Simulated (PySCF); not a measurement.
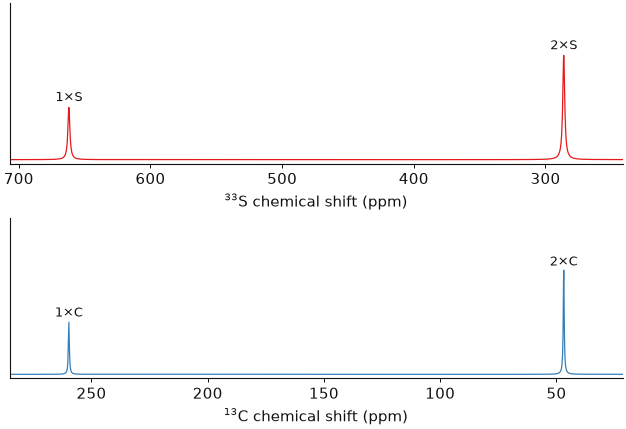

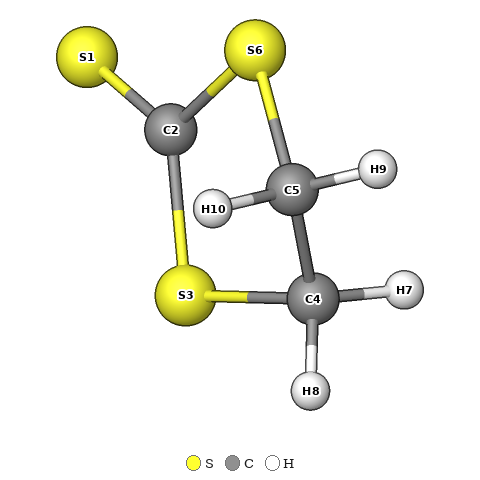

Spectrum and numbered structure of C₃H₄S₃ (1,3-dithiolane-2-thione), SMILES S=C1SCCS1. GIAO shifts, ωB97X-D/pcSseg-2 with PySCF, at a PBE0-D3(BJ)/def2-SVP geometry (no frequency check), against CS₂ for ³³S and TMS for ¹³C computed at the same level. Gas phase, fully decoupled, line heights follow the number of nuclei, widths are arbitrary (no quadrupolar broadening); values of one conformer, averaged over nuclei that symmetry, rotation about single bonds or ring flips exchange, these motions taken as fast; other conformers aren't averaged in.

Which atoms give which ³³S line?

```csv
δ (ppm),nuclei,atoms
661.9,1,S1
286.2,2,"S3, S6"
```

Which atoms give which ¹³C line?

```
δ (ppm)  nuclei   atoms
  259.7       1      C2
   46.9       2  C4, C5
```

The wB97X-D/pcSseg-2 NMR shielding run behind this (10 atoms in its input) took 51 s of wall time on one thread of Intel Xeon Platinum 8375C, with a peak memory of 1.3 GiB. The host was shared with other jobs, which can slow a run.
